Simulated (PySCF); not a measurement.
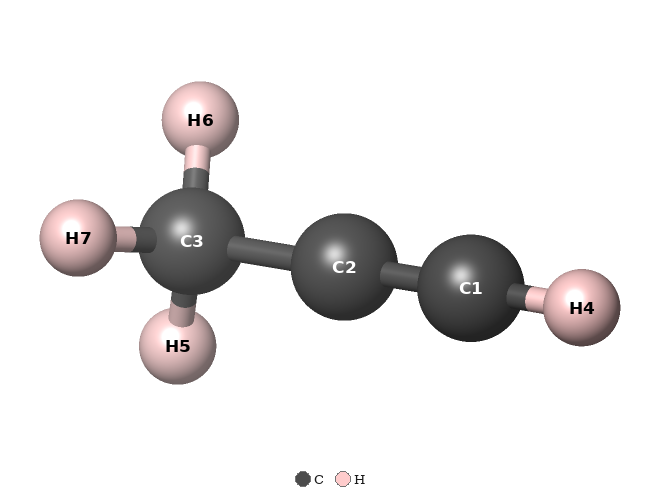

Computed geometry: GFN2-xTB optimisation. No frequency run is at hand to confirm it as a minimum. Level of theory: delta-SCF UKS SCAN, pcX-2 on the ionised atom, pcseg-1 elsewhere, spin-free X2C (PySCF 2.14.0).

Give the core-electron binding energies (to vacuum) of C1 1s, C2 1s, C3 1s.

```csv
atom,level,binding energy (eV)
C1,1s,290.1
C2,1s,290.7
C3,1s,291.7
```

Run time: the PySCF run behind this (7 atoms in its input) needed 4.2 s of wall time on one thread (processor not recorded).
